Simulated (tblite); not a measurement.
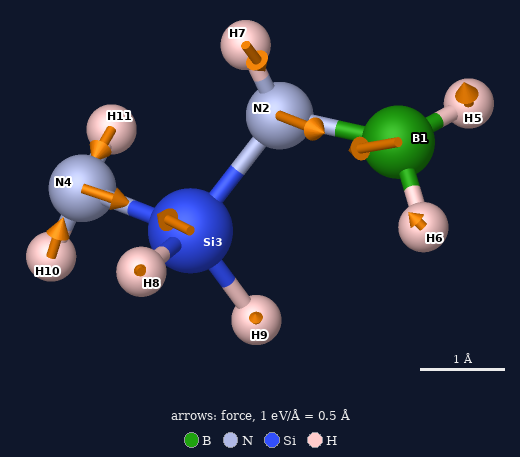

Starting geometry of BSiN2H7 with the computed forces as orange arrows. A ball-and-stick model, seen at a tilt.

All numbers below come from tblite 0.8.0, GFN2-xTB geometry optimisation, gas phase. 

Question: Is this structure relaxed? If not, where do the atoms go?

Answer: It isn't relaxed: the largest force vector, on N2, is 2.04 eV/Å. The final displacements follow the starting forces only in part (cosine between the two patterns 0.35). The largest move after the best rigid fit is that of H5, 0.99 Å. By element the largest moves are H 0.99 Å, N 0.28 Å, Si 0.18 Å, B 0.03 Å. Some distances before and after: B1–N2 1.508 → 1.390 Å, Si3–N4 1.814 → 1.726 Å, N4–H10 1.036 → 1.006 Å, N2–H7 1.032 → 1.010 Å. Among the angles between lasting bonds that change: B1–N2–Si3 115.8° → 130.3°, N4–Si3–H9 107.0° → 116.8°, Si3–N4–H11 111.9° → 118.8°. Among other motions, groups turn about Si3–N4 by about 25°. The energy falls by 1.175 eV in 60 geometry steps. Cost: 0.39 s on 1 thread of Arm Neoverse N1, on a shared host.
